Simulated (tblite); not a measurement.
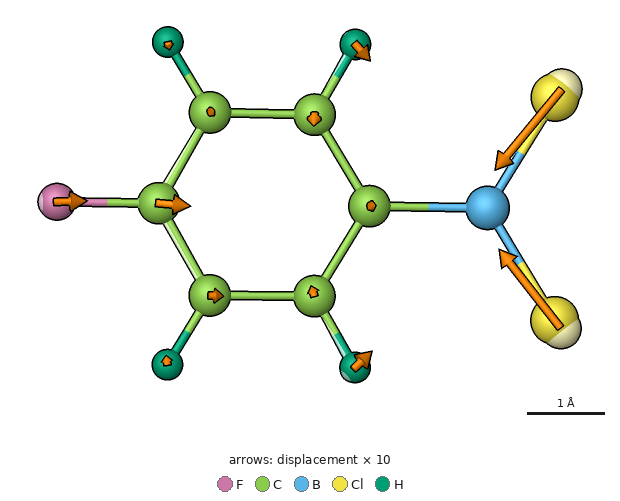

A relaxation of C6H4BCl2F. The starting structure is drawn faded, the final one solid; orange arrows show the displacements, magnified 10 times. The two geometries are superimposed by the best rigid fit.

The picture is a ball-and-stick view, seen face on.

Level of theory: tblite 0.8.0, GFN2-xTB geometry optimisation, gas phase. 

Which element moves most?

Answer. Chlorine: up to 0.14 Å, against 0.05 Å for carbon.

What happened in the run?

Answer. The energy falls by 8.53 kcal/mol in 16 geometry steps. The largest move after the best rigid fit is that of a Cl atom, 0.14 Å. By element the largest moves are Cl 0.14 Å, C 0.05 Å, F 0.05 Å, H 0.04 Å, B 0.01 Å. Among the contacts that change: B–Cl 1.859 → 1.721 Å, C–C 1.408 → 1.380 Å, B–C 1.578 → 1.559 Å, C–H 1.091 → 1.078 Å. Bond angles that change, for instance: C–C–H 121.6° → 119.0°, C–C–C 121.2° → 118.7°, C–C–C 119.4° → 121.8°. Cost: 0.11 s on 1 thread of Arm Neoverse V2 (shared host).
